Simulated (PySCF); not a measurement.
## GW calculation, with input and output: CH4ClSi

System: CH4ClSi, multiplicity 2.
Method: G0W0 (M06)/def2-mTZVP, UKS (PySCF 2.14.0).

The geometry was optimised with revTPSS/DZP.

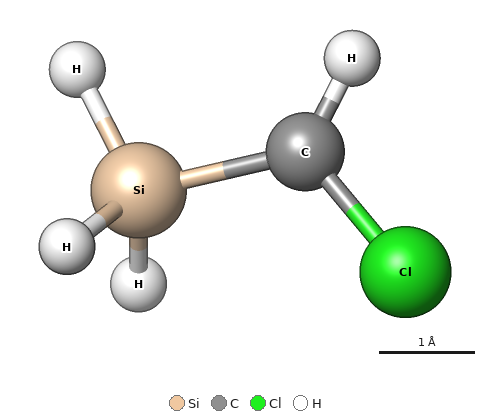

*The input geometry (ball-and-stick view, seen at a tilt).*

Results in brief

```tsv
quantity	value
outcome	converged
total energy	−790.093152 hartree
basis functions	75
⟨S²⟩	0.756
dipole moment	1.08 D
hardware	1 thread of Arm Neoverse V2, 24 GiB of memory available, shared host
wall time	47 s
peak memory	0.54 GiB
```

The input (run.py)
```python
from pyscf import gto, dft
from pyscf.gw.ugw_ac import UGWAC

mol = gto.Mole()
mol.atom = '''
Si    -0.685395     0.340135    -0.234209
C      1.028350    -0.212479     0.275643
Cl     1.241655    -1.734621     1.101713
H     -1.297283    -0.650825    -1.169860
H     -0.547579     1.663578    -0.909212
H     -1.571460     0.464872     0.962074
H      1.981429     0.315642     0.119207
'''
mol.max_memory = 1860
mol.verbose = 3
mol.spin = 1
mol.basis = 'def2-mtzvp'
mol.build()

mf = dft.UKS(mol)
mf.xc = 'm06'
mf = mf.newton()
mf.kernel()

etot = mf.e_tot
print('E = %.10f Eh' % etot)

nocc = mol.nelec[0]
orbs = list(range(max(0, nocc - 2), min(mol.nao, nocc + 2)))
mygw = UGWAC(mf)
mygw.orbs = orbs
mygw.kernel()
for s in range(2):
    print('spin', s)
    for p in orbs:
        print('%4d %12.4f %12.4f' % (p + 1, mf.mo_energy[s][p] * 27.211386, mygw.mo_energy[s][p] * 27.211386))
```

Run as:
```bash
OMP_NUM_THREADS=1 python run.py
```

Log
```
WARN: HOMO -0.186507402313318 >= LUMO -0.186507402313321

converged SCF energy = -790.093152308531  <S^2> = 0.75600104  2S+1 = 2.0059921
E = -790.0931523085 Eh

WARN: GW QP energies may not be sorted from min to max

spin 0
  20      -8.6408     -10.5010
  21      -6.3416      -8.0673
  22       0.1433       2.5646
  23       0.7291       3.2913
spin 1
  20      -8.5184     -10.3583
  21      -2.4480      -0.1249
  22       0.3983       2.6860
  23       0.8891       3.3973
```
